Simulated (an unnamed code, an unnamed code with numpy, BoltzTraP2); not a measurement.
# KRbBr2 (invented, CuAu-ordered zincblende type): Seebeck coefficient, 600 K against p-type doping, fitted and tested on a withheld row

System: KRbBr2 (invented, CuAu-ordered zincblende type), 1 K, 1 Rb and 2 Br in the cell, space group P-4m2. Cell as run: a = 5.286, b = 5.286, c = 7.475 Å, angles 90.0, 90.0, 90.0°, 4 atoms. From the study “Carriers in KRbBr2 (invented, CuAu-ordered zincblende type)”.

Method: DFT PBEsol, scalar-relativistic, plane waves, PAW (unnamed code). Settings shared by all rows: cutoff 420 eV. Semilocal functionals usually give gaps that are too small, and light masses that are too light along with them. Spin–orbit coupling is left out, which can shift and split bands of the heavier elements. The structure was built on a prototype and is not known to exist; its stability against other structures was not tested.

Boltzmann transport in rigid bands with a constant relaxation time, without phonon drag. Mean of the diagonal.

The table, with one value held back:

| p-type doping (cm⁻³) | Seebeck coefficient, 600 K (μV/K) |
| --- | --- |
| 1.000e17 | 1118.9 |
| 1.000e18 | 920.5 |
| 3.000e18 | 825.8 |
| 1.000e19 | 722.1 |
| 3.000e19 | 627.5 |
| 1.000e20 | 523.9 |
| 3.000e20 | ? |
| 1.000e21 | 327.5 |

Fit the rows given and predict the Seebeck coefficient, 600 K at p-type doping = 3.000e20 cm⁻³.

**Law.** For a non-degenerate semiconductor the Seebeck coefficient moves by (k/e) ln 10 = 198 μV/K for each decade of carriers, a straight line in log10 n. Only rows with |S| over 200 μV/K (a picked bound, near the onset of degeneracy) and past any maximum of |S| are used. In symbols, S = c0 + c1 log10 n, with Seebeck coefficient, 600 K in μV/K.

**Fit.** Least squares on 7 rows: the means are 18.9934 for log10 n and 723.743 for the value; the sums about the means are Sxx = 10.5008 and Sxy = -2078.68. So c1 = Sxy/Sxx = -197.956 and c0 = 723.743 − c1 × 18.9934 = 4483.6.

| p-type doping (cm⁻³) | log10 n | computed | fit | computed − fit |
| --- | --- | --- | --- | --- |
| 1.000e17 | 17 | 1118.9 | 1118.35 | 0.55 |
| 1.000e18 | 18 | 920.5 | 920.39 | 0.11 |
| 3.000e18 | 18.477 | 825.8 | 825.97 | -0.17 |
| 1.000e19 | 19 | 722.1 | 722.44 | -0.34 |
| 3.000e19 | 19.477 | 627.5 | 628.01 | -0.51 |
| 1.000e20 | 20 | 523.9 | 524.48 | -0.58 |
| 1.000e21 | 21 | 327.5 | 326.52 | 0.98 |

The slope is -198 μV/K a decade, 100 % of the non-degenerate 198.

**Prediction.** At p-type doping = 3.000e20 cm⁻³, log10 n = 20.477, so the law predicts 430.05 μV/K. The computed value is 429.7 μV/K, 0.35 below the prediction (0.1 % of it). The row lies between fitted rows, so this is an interpolation. The miss is smaller than the rms residual of the fit, 0.54.

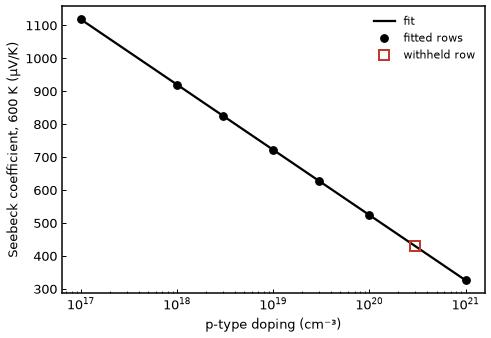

The rows, the fitted law and the withheld row.

Wall times in the study that this comes from, which may hold more runs than are used here (unnamed code, PBEsol, KRbBr2, 4 atoms, k-mesh 4×4×4, cutoff 420 eV), all on 2 threads of Arm Neoverse V1, shared host:

| run | dense mesh | runs | wall time |
| --- | --- | --- | --- |
| SCF | – | 1 | 3.1 s |
| cell relaxation | – | 2 | 15 to 20 s each |
| SCF, dense-mesh levels and bands, from a saved state | 12×12×8 | 1 | 48 s |
| SCF and states at listed k-points, from a saved state | – | 1 | 45 s |

[Hosts, paths, dates, database ids (printed as entryN), source tags and the programs' standing remarks are cut or masked in the printed files.]
